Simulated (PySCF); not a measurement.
# C₂H₁₁AsOSi₂: single-point calculation

The run: single-point calculation of C₂H₁₁AsOSi₂. Method and program: B3LYP/def2-SVP single-point energy, IEF-PCM chloroform (PySCF 2.14.0).

Some settings of this run were made unusual or wrong on purpose. The geometry comes from this level: GFN2-xTB.

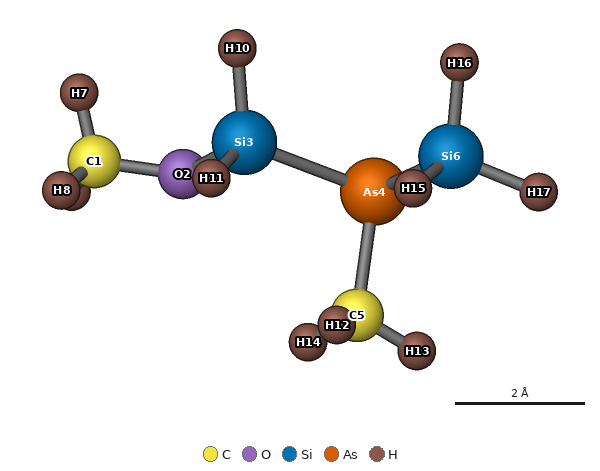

**Figure 1.** The input geometry (ball-and-stick view, seen at an oblique angle; atoms are numbered from 1 in the order of the input). Bond lengths as drawn: As–C 1.99 Å, As–Si 2.30 to 2.32 Å, C–H 1.09 Å, C–O 1.39 Å, H–Si 1.47 to 1.48 Å and O–Si 1.63 Å.

**Input file**
```
{"job": {"xc": "B3LYP", "basis": "def2-SVP", "solvent": "chloroform", "kind": "sp"}, "charge": 0, "multiplicity": 1}
C      3.120666    -0.766976     0.375190
O      1.750300    -0.671280     0.597118
Si     0.806947     0.595318     0.200937
As    -1.196171    -0.214708     0.988854
C     -1.561682    -1.481592    -0.495200
Si    -2.450945     1.550100     0.161172
H      3.653749     0.014986     0.920806
H      3.349690    -0.664550    -0.688197
H      3.458255    -1.743320     0.724033
H      1.302967     1.825818     0.841301
H      0.945381     0.869043    -1.245333
H     -1.458415    -1.010645    -1.472233
H     -2.573615    -1.881473    -0.409306
H     -0.863993    -2.316895    -0.437148
H     -2.220814     1.846755    -1.262199
H     -2.179543     2.788281     0.899769
H     -3.889775     1.273167     0.290525
```

The first line tells a small driver script what to run in PySCF; the rest is the geometry in Å.

Run on 1 CPU thread, shared host.

Launched with:
```bash
OMP_NUM_THREADS=1 python <driver script> task.json out
```

**Log**
```
coarse grid: 62888 points
cycle   1  E = -2972.3526046424  dE = -4.002e-01  |g| = 7.235e-01  |ddm| = 3.942e+00
cycle   2  E = -2972.1626667271  dE =  1.899e-01  |g| = 1.209e+00  |ddm| = 1.813e+00
cycle   3  E = -2972.4531564236  dE = -2.905e-01  |g| = 9.068e-02  |ddm| = 1.279e+00
cycle   4  E = -2972.4543770708  dE = -1.221e-03  |g| = 4.052e-02  |ddm| = 1.047e-01
cycle   5  E = -2972.4547485414  dE = -3.715e-04  |g| = 1.199e-02  |ddm| = 4.570e-02
cycle   6  E = -2972.4547898851  dE = -4.134e-05  |g| = 1.302e-03  |ddm| = 1.321e-02
cycle   7  E = -2972.4547903676  dE = -4.825e-07  |g| = 2.889e-04  |ddm| = 1.922e-03
final grid: 129648 points
cycle   8  E = -2972.4547994472  dE = -4.041e-08  |g| = 3.246e-04  |ddm| = 1.452e-03
cycle   9  E = -2972.4547994393  dE =  7.919e-09  |g| = 3.856e-04  |ddm| = 8.141e-04
cycle  10  E = -2972.4547994747  dE = -3.534e-08  |g| = 2.106e-05  |ddm| = 4.169e-04
cycle  11  E = -2972.4547994747  dE = -7.731e-11  |g| = 7.678e-06  |ddm| = 2.365e-05
```

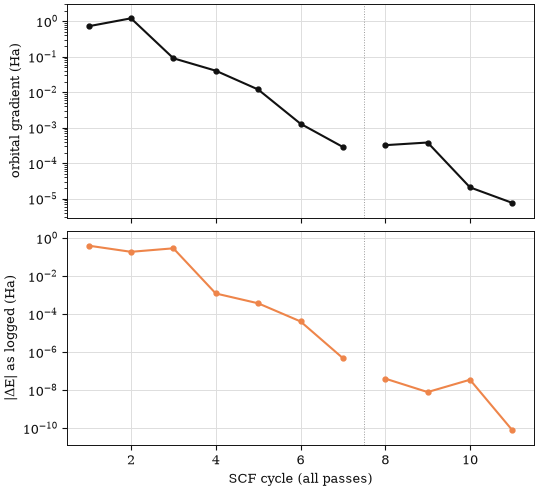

**Figure 2.** Convergence of the self-consistent field: orbital gradient and size of the energy change against the SCF cycle. The dotted line marks the change from a coarse to the final integration grid. The first 7 cycles use a coarse grid, the final grid takes over at cycle 8, and the field converges after 11 cycles in all.

```
converged SCF energy = -2972.4547994747
```

**What the run reported**

| quantity | value |
| --- | --- |
| outcome | converged |
| total energy | −2972.454799 hartree |
| HOMO | −6.74 eV |
| LUMO | −0.04 eV |
| dipole moment | 1.75 D |
| wall time | 9.4 s |
| peak memory | 0.8 GiB |

Some settings of this run were drawn to be unusual or wrong. It converged; results that depend on the unusual settings are not reference values.

Hardware: one thread of Intel Xeon Platinum 8581C. The machine was shared with other jobs.
